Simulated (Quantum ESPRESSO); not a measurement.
# In2Te2, 1 layer: a series in the share of short-range exact exchange, part 2 of 3

Wanted: a table for In2Te2, 1 layer against the share of short-range exact exchange, and what can be fitted to it.

Quantum ESPRESSO 7.5; plane-wave DFT, PBE, SG15 norm-conserving pseudopotentials.

So far. Step 2 (Variable-cell relaxation of the reference):  The last row is no step: it is a fresh SCF in the final cell with a new plane-wave basis, +0 meV from the row before.

## (3) Self-consistent run, 0

The self-consistent run of this member.

Level of this step: plane-wave DFT, PBE, SG15 norm-conserving pseudopotentials (Quantum ESPRESSO 7.5).

m0.scf.in reads:

```
&control
  prefix = 'm0.scf'
  outdir = './out'
  pseudo_dir = './pseudo'
  calculation = 'scf'
  tprnfor = .true.
/
&system
  ibrav = 0
  nat = 4
  ntyp = 2
  ecutwfc = 60
  ecutrho = 240
  occupations = 'fixed'
  nbnd = 32
/
&electrons
  conv_thr = 1e-08
  mixing_beta = 0.6
  electron_maxstep = 120
/
ATOMIC_SPECIES
  Te  127.6000  Te_ONCV_PBE-1.2.upf
  In  114.8180  In_ONCV_PBE-1.2.upf
CELL_PARAMETERS angstrom
  4.38007110000000 0.00000000000000 0.00000000000000
  -2.19003555000000 3.79325284300000 0.00000000000000
  0.00000000000000 0.00000000000000 20.29933350300000
ATOMIC_POSITIONS crystal
  Te  0.333333333300 0.666666666700 0.362190053500
  In  0.000000000000 0.000000000000 0.430521995400
  In  0.000000000000 0.000000000000 0.569478004600
  Te  0.333333333300 0.666666666700 0.637809946500
K_POINTS automatic
  9 9 1 0 0 0
```

On the command line:

```console
> OMP_NUM_THREADS=1 mpirun -n 8 pw.x -nk 4 -in m0.scf.in > m0.scf.out
```

Log:

```text
[banner, memory and clock lines left out]
Program PWSCF v.7.5 starts
[citation notice left out]

[...]
Message from routine setup:
[...]
bravais-lattice index     =            0
     lattice parameter (alat)  =       8.2771  a.u.
     unit-cell volume          =    2275.9951 (a.u.)^3
     number of atoms/cell      =            4
     number of atomic types    =            2
     number of electrons       =        58.00
     number of Kohn-Sham states=           32
     kinetic-energy cutoff     =      60.0000  Ry
     charge density cutoff     =     240.0000  Ry
     scf convergence threshold =      1.0E-08
     mixing beta               =       0.6000
     number of iterations used =            8  plain     mixing
     Exchange-correlation= PBE
                           (   1   4   3   4   0   0   0)

[...]
PseudoPot. # 1 for Te read from file:
     ./pseudo/Te_ONCV_PBE-1.2.upf
     Pseudo is Norm-conserving, Zval = 16.0
     Generated using ONCVPSP code by D. R. Hamann
     Using radial grid of  602 points,  6 beta functions with:
                l(1) =   0
                l(2) =   0
                l(3) =   1
                l(4) =   1
                l(5) =   2
                l(6) =   2

     PseudoPot. # 2 for In read from file:
     ./pseudo/In_ONCV_PBE-1.2.upf
     Pseudo is Norm-conserving, Zval = 13.0
     Generated using ONCVPSP code by D. R. Hamann
     Using radial grid of  602 points,  6 beta functions with:
                l(1) =   0
                l(2) =   0
                l(3) =   1
                l(4) =   1
                l(5) =   2
                l(6) =   2

     atomic species   valence    mass     pseudopotential
     Te               16.00   127.60000     Te( 1.00)
     In               13.00   114.81800     In( 1.00)

     12 Sym. Ops. (no inversion) found

[...]
number of k points=    12
[...]
Dense  grid:   142899 G-vectors     FFT dimensions: (  45,  45, 192)

     Initial potential from superposition of free atoms

     starting charge      57.7132, renormalised to      58.0000

     negative rho (up, down):  4.344E-04 0.000E+00
     Starting wfcs are random

     per-process dynamical memory:    61.2 Mb

     Self-consistent Calculation

     iteration #  1     ecut=    60.00 Ry     beta= 0.60
     Davidson diagonalization with overlap
     ethr =  1.00E-02,  avg # of iterations = 12.1

     Threshold (ethr) on eigenvalues was too large:
     Diagonalizing with lowered threshold

     Davidson diagonalization with overlap
     ethr =  1.56E-04,  avg # of iterations =  3.9

     negative rho (up, down):  2.083E-05 0.000E+00

     total energy              =    -558.81424557 Ry
     estimated scf accuracy    <       0.07510209 Ry

     iteration #  2     ecut=    60.00 Ry     beta= 0.60
[...]
negative rho (up, down):  1.084E-05 0.000E+00

[...]
total energy              =    -558.81987813 Ry
     estimated scf accuracy    <       0.04210360 Ry

     iteration #  3     ecut=    60.00 Ry     beta= 0.60
[...]
negative rho (up, down):  3.961E-06 0.000E+00

[...]
total energy              =    -558.82901688 Ry
     estimated scf accuracy    <       0.02819900 Ry

     iteration #  4     ecut=    60.00 Ry     beta= 0.60
[...]
negative rho (up, down):  3.340E-07 0.000E+00

[...]
total energy              =    -558.83348500 Ry
     estimated scf accuracy    <       0.00053588 Ry

     iteration #  5     ecut=    60.00 Ry     beta= 0.60
[...]
total energy              =    -558.83360459 Ry
     estimated scf accuracy    <       0.00010129 Ry

     iteration #  6     ecut=    60.00 Ry     beta= 0.60
[...]
total energy              =    -558.83361975 Ry
     estimated scf accuracy    <       0.00000193 Ry

     iteration #  7     ecut=    60.00 Ry     beta= 0.60
[...]
total energy              =    -558.83362046 Ry
     estimated scf accuracy    <       0.00000096 Ry

     iteration #  8     ecut=    60.00 Ry     beta= 0.60
[...]
total energy              =    -558.83362067 Ry
     estimated scf accuracy    <       0.00000003 Ry

     iteration #  9     ecut=    60.00 Ry     beta= 0.60
[...]
End of self-consistent calculation

          k = 0.0000 0.0000 0.0000 ( 17861 PWs)   bands (ev):

   -36.0229 -36.0229 -36.0229 -36.0229 -35.9670 -35.9670 -35.9670 -35.9670
   -35.9472 -35.9472 -14.3051 -14.1370 -14.1370 -14.0466 -14.0466 -14.0345
   -14.0345 -13.9092 -13.9092 -13.8119 -10.9508 -10.8372  -5.0576  -2.9239
    -0.4277  -0.4277  -0.3197  -0.3197  -0.0737   1.3286   2.2193   3.7515

          k = 0.0000 0.1283 0.0000 ( 17879 PWs)   bands (ev):

   -36.0229 -36.0229 -36.0227 -36.0227 -35.9671 -35.9671 -35.9670 -35.9670
   -35.9471 -35.9471 -14.3032 -14.1468 -14.1373 -14.0486 -14.0428 -14.0426
   -14.0307 -13.9146 -13.9098 -13.8064 -10.8616 -10.7513  -5.0342  -2.9844
    -1.1054  -0.9476  -0.5851  -0.4575  -0.0204   1.8750   2.7150   3.4596

[...]
highest occupied, lowest unoccupied level (ev):    -0.0204    1.3286

!    total energy              =    -558.83362068 Ry
     estimated scf accuracy    <          6.7E-10 Ry

     The total energy is the sum of the following terms:
     one-electron contribution =   -1935.80721501 Ry
     hartree contribution      =     970.59785091 Ry
     xc contribution           =     -64.91762155 Ry
     ewald contribution        =     471.29336497 Ry

     convergence has been achieved in   9 iterations

     Forces acting on atoms (cartesian axes, Ry/au):

     atom    1 type  1   force =    -0.00000000   -0.00000000    0.00001441
     atom    2 type  2   force =     0.00000000    0.00000000   -0.00082782
     atom    3 type  2   force =     0.00000000    0.00000000    0.00082782
     atom    4 type  1   force =    -0.00000000   -0.00000000   -0.00001441

     Total force =     0.001171     Total SCF correction =     0.000024

[...]
```

Elapsed: 21 s, on 8 MPI ranks of Arm Neoverse V2, shared host; peak memory 0.93 GiB.

Numbers from this step:

| Item | Value |
| --- | --- |
| free energy | -7603.3187 eV |
| valence top, on the run's zero | -0.02037 eV |
| conduction bottom, on the run's zero | 1.329 eV |
| gap by band count | 1.349 eV |

## (4) Potential by pp.x, 0

plot_num = 11 writes the bare and Hartree potential, from which vacuum levels or, in a crystal, the mean potential are read.

m0.pot.in reads:

```
&inputpp
  prefix = 'm0.scf'
  outdir = './out'
  filplot = 'm0.pot.dat'
  plot_num = 11
/
```

On the command line:

```console
> OMP_NUM_THREADS=1 mpirun -n 8 pp.x -in m0.pot.in > m0.pot.out
```

Log:

```text
[banner, memory and clock lines left out]
Program POST-PROC v.7.5 starts

          URL

     ./out/m0.scf.save/

     IMPORTANT: XC functional enforced from input :
     Exchange-correlation= PBE
                           (   1   4   3   4   0   0   0)
     Any further DFT definition will be discarded
     Please, verify this is what you really want

     Calling punch_plot, plot_num =  11
     Writing data to file  m0.pot.dat
     Message from routine chdens:
     namelist plot not found or invalid, exiting
```

Run time: 0.75 s. Hardware: 8 MPI ranks; peak memory 0.09 GiB; 5.2 s of CPU time.

This step gave:

* potential in the middle of the vacuum, over the valence top: 5.441 eV

The potential energy, planar mean oscillates, so the rows of the table below give means over windows of 2 Å about each position, cut where the curve ends. Its maxima inside the range that stand out by 2 % of the span (Å: eV): 8.0: -5.19, 10.1: 3.20, 12.3: -5.19. Its minima: 7.4: -9.81, 8.7: -9.33, 11.6: -9.33, 12.9: -9.81.

Electrostatic potential energy of an electron; zero at the highest filled level of the SCF mesh. The potential energy, planar mean by z; means over each step:

```csv
z (Å),"potential energy, planar mean (eV)"
0,5.44
2,5.44
4,5.43
6,2.86
8,-7.68
10,0.653
12,-7.17
14,0.882
16,5.41
18,5.44
20,5.44
```

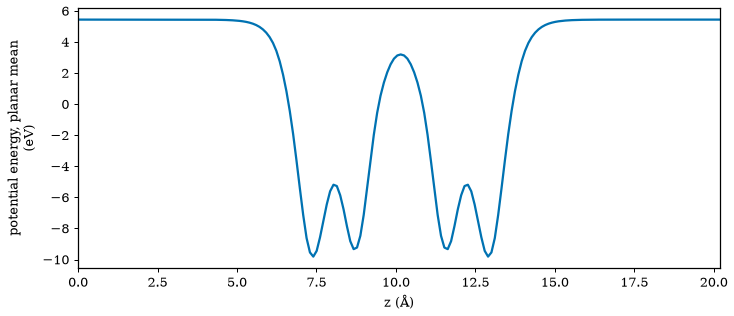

Potential energy, planar mean against z.

## (5) Self-consistent run, 0.1

Level of this step: plane-wave DFT, screened hybrid with 0.1 exact exchange, SG15 norm-conserving pseudopotentials (Quantum ESPRESSO 7.5). input_dft overrides the functional of the files.

m1.scf.in is the input of step 3 with these lines changed:

```diff
@@ -1,3 +1,3 @@
 &control
-  prefix = 'm0.scf'
+  prefix = 'm1.scf'
   outdir = './out'
@@ -15,2 +15,8 @@
   nbnd = 32
+  input_dft = 'hse'
+  exx_fraction = 0.1
+  nqx1 = 3
+  nqx2 = 3
+  nqx3 = 1
+  ecutfock = 60
 /
```

On the command line:

```console
> OMP_NUM_THREADS=1 mpirun -n 8 pw.x -nk 4 -in m1.scf.in > m1.scf.out
```

Log:

```text
[banner, memory and clock lines left out]
Program PWSCF v.7.5 starts
[...]
Message from routine setup:
[...]
number of electrons       =        58.00
     number of Kohn-Sham states=           32
     kinetic-energy cutoff     =      60.0000  Ry
     charge density cutoff     =     240.0000  Ry
[...]
number of k points=    12
[...]
Dense  grid:   142899 G-vectors     FFT dimensions: (  45,  45, 192)
[...]
negative rho (up, down):  4.344E-04 0.000E+00
     Starting wfcs are random
[...]
negative rho (up, down):  2.083E-05 0.000E+00
[...]
estimated scf accuracy    <       0.07510209 Ry
[...]
negative rho (up, down):  1.084E-05 0.000E+00
[...]
estimated scf accuracy    <       0.04210360 Ry
[...]
negative rho (up, down):  3.961E-06 0.000E+00
[...]
estimated scf accuracy    <       0.02819900 Ry
[...]
negative rho (up, down):  3.340E-07 0.000E+00
[...]
estimated scf accuracy    <       0.00053588 Ry
[...]
estimated scf accuracy    <       0.00010129 Ry
[...]
estimated scf accuracy    <       0.00000193 Ry
[...]
estimated scf accuracy    <       0.00000096 Ry
[...]
estimated scf accuracy    <       0.00000003 Ry
[...]
highest occupied, lowest unoccupied level (ev):    -0.0204    1.3286
!    total energy              =    -558.83362068 Ry
     estimated scf accuracy    <          6.7E-10 Ry
     convergence has been achieved in   9 iterations
[...]
estimated scf accuracy    <       0.00227779 Ry
[...]
estimated scf accuracy    <       0.00407991 Ry
[...]
estimated scf accuracy    <       0.00019183 Ry
[...]
estimated scf accuracy    <       0.00000712 Ry
[...]
estimated scf accuracy    <       0.00000025 Ry
[...]
estimated scf accuracy    <       0.00000003 Ry
[...]
highest occupied, lowest unoccupied level (ev):    -0.2481    1.3406
!    total energy              =    -557.80567185 Ry
     estimated scf accuracy    <          1.8E-09 Ry
     convergence has been achieved in   7 iterations
[...]
estimated scf accuracy    <       0.00000434 Ry
[...]
estimated scf accuracy    <       0.00000340 Ry
[...]
estimated scf accuracy    <       0.00000101 Ry
[...]
estimated scf accuracy    <       0.00000001 Ry
[...]
highest occupied, lowest unoccupied level (ev):    -0.2511    1.3456
!    total energy              =    -557.80579262 Ry
     estimated scf accuracy    <          1.6E-09 Ry
     convergence has been achieved in   5 iterations
[...]
estimated scf accuracy    <       0.00000004 Ry
[...]
estimated scf accuracy    <       0.00000012 Ry
[...]
highest occupied, lowest unoccupied level (ev):    -0.2513    1.3460
!    total energy              =    -557.80579319 Ry
     estimated scf accuracy    <          1.1E-09 Ry
     convergence has been achieved in   3 iterations
[...]
!!   total energy              =    -557.80579320 Ry
[...]
Total force =     0.013018     Total SCF correction =     0.000211
[...]
```

The job ended after 2.3 min (8 MPI ranks; peak memory 9.8 GiB).

Numbers from this step:

- free energy: -7589.3344 eV
- valence top, on the run's zero: -0.2513 eV
- conduction bottom, on the run's zero: 1.346 eV
- gap by band count: 1.597 eV

## (6) Self-consistent run, 0.3

Level of this step: plane-wave DFT, screened hybrid with 0.3 exact exchange, SG15 norm-conserving pseudopotentials (Quantum ESPRESSO 7.5). input_dft overrides the functional of the files.

m5.scf.in is the input of step 5 with these lines changed:

```diff
@@ -1,3 +1,3 @@
 &control
-  prefix = 'm1.scf'
+  prefix = 'm5.scf'
   outdir = './out'
@@ -16,3 +16,3 @@
   input_dft = 'hse'
-  exx_fraction = 0.1
+  exx_fraction = 0.3
   nqx1 = 3
```

On the command line:

```console
> OMP_NUM_THREADS=1 mpirun -n 8 pw.x -nk 4 -in m5.scf.in > m5.scf.out
```

Log:

```text
[banner, memory and clock lines left out]
Program PWSCF v.7.5 starts
[...]
Message from routine setup:
[...]
number of electrons       =        58.00
     number of Kohn-Sham states=           32
     kinetic-energy cutoff     =      60.0000  Ry
     charge density cutoff     =     240.0000  Ry
[...]
number of k points=    12
[...]
Dense  grid:   142899 G-vectors     FFT dimensions: (  45,  45, 192)
[...]
negative rho (up, down):  4.344E-04 0.000E+00
     Starting wfcs are random
[...]
negative rho (up, down):  2.083E-05 0.000E+00
[...]
estimated scf accuracy    <       0.07510209 Ry
[...]
negative rho (up, down):  1.084E-05 0.000E+00
[...]
estimated scf accuracy    <       0.04210360 Ry
[...]
negative rho (up, down):  3.961E-06 0.000E+00
[...]
estimated scf accuracy    <       0.02819900 Ry
[...]
negative rho (up, down):  3.340E-07 0.000E+00
[...]
estimated scf accuracy    <       0.00053588 Ry
[...]
estimated scf accuracy    <       0.00010129 Ry
[...]
estimated scf accuracy    <       0.00000193 Ry
[...]
estimated scf accuracy    <       0.00000096 Ry
[...]
estimated scf accuracy    <       0.00000003 Ry
[...]
highest occupied, lowest unoccupied level (ev):    -0.0204    1.3286
!    total energy              =    -558.83362068 Ry
     estimated scf accuracy    <          6.7E-10 Ry
     convergence has been achieved in   9 iterations
[...]
estimated scf accuracy    <       0.01616117 Ry
[...]
estimated scf accuracy    <       0.01780021 Ry
[...]
estimated scf accuracy    <       0.00125712 Ry
[...]
estimated scf accuracy    <       0.00002363 Ry
[...]
estimated scf accuracy    <       0.00000109 Ry
[...]
estimated scf accuracy    <       0.00000011 Ry
[...]
highest occupied, lowest unoccupied level (ev):    -0.7236    1.3538
!    total energy              =    -555.76392239 Ry
     estimated scf accuracy    <          6.5E-09 Ry
     convergence has been achieved in   7 iterations
[...]
estimated scf accuracy    <       0.00023261 Ry
[...]
estimated scf accuracy    <       0.00014343 Ry
[...]
estimated scf accuracy    <       0.00003352 Ry
[...]
estimated scf accuracy    <       0.00000044 Ry
[...]
estimated scf accuracy    <       0.00000002 Ry
[...]
highest occupied, lowest unoccupied level (ev):    -0.7520    1.3905
!    total energy              =    -555.76679406 Ry
     estimated scf accuracy    <          1.7E-09 Ry
     convergence has been achieved in   6 iterations
[...]
estimated scf accuracy    <       0.00000593 Ry
[...]
estimated scf accuracy    <       0.00000248 Ry
[...]
estimated scf accuracy    <       0.00000104 Ry
[...]
estimated scf accuracy    <       0.00000002 Ry
[...]
highest occupied, lowest unoccupied level (ev):    -0.7561    1.3972
!    total energy              =    -555.76687621 Ry
     estimated scf accuracy    <          6.8E-10 Ry
     convergence has been achieved in   5 iterations
[...]
estimated scf accuracy    <       0.00000021 Ry
[...]
estimated scf accuracy    <       0.00000008 Ry
[...]
estimated scf accuracy    <       0.00000004 Ry
[...]
highest occupied, lowest unoccupied level (ev):    -0.7570    1.3984
!    total energy              =    -555.76688014 Ry
     estimated scf accuracy    <          6.6E-10 Ry
     convergence has been achieved in   4 iterations
[...]
highest occupied, lowest unoccupied level (ev):    -0.7573    1.3985
!    total energy              =    -555.76688038 Ry
     estimated scf accuracy    <          8.6E-09 Ry
     convergence has been achieved in   1 iterations
[...]
estimated scf accuracy    <       0.00000002 Ry
[...]
estimated scf accuracy    <       0.00000004 Ry
[...]
highest occupied, lowest unoccupied level (ev):    -0.7573    1.3986
!    total energy              =    -555.76688040 Ry
     estimated scf accuracy    <          2.4E-11 Ry
     convergence has been achieved in   3 iterations
[...]
!!   total energy              =    -555.76688040 Ry
[...]
Total force =     0.038987     Total SCF correction =     0.000034
[...]
```

Run time: 3.7 min. Hardware: 8 MPI ranks; peak memory 9.8 GiB; 30 min of CPU time.

Numbers from this step:

```
free energy                          : -7561.5936 eV
valence top, on the run's zero       : -0.7573 eV
conduction bottom, on the run's zero : 1.399 eV
gap by band count                    : 2.156 eV
```

[end of part 2 of 3]

[Logs are printed without paths, hosts, clocks, repeated set-up lines and the standing remarks that a program may print on its own settings, such as how far it seeks lower states.]

[Hosts, paths, dates, database ids (printed as entryN), source tags and the programs' standing remarks are cut or masked in the printed files.]

[Maps of the electrostatic potential energy from the unnamed code leave out the sawtooth potential of an applied field or a dipole correction, so their vacuum need not be flat; planar profiles and work functions include it.]
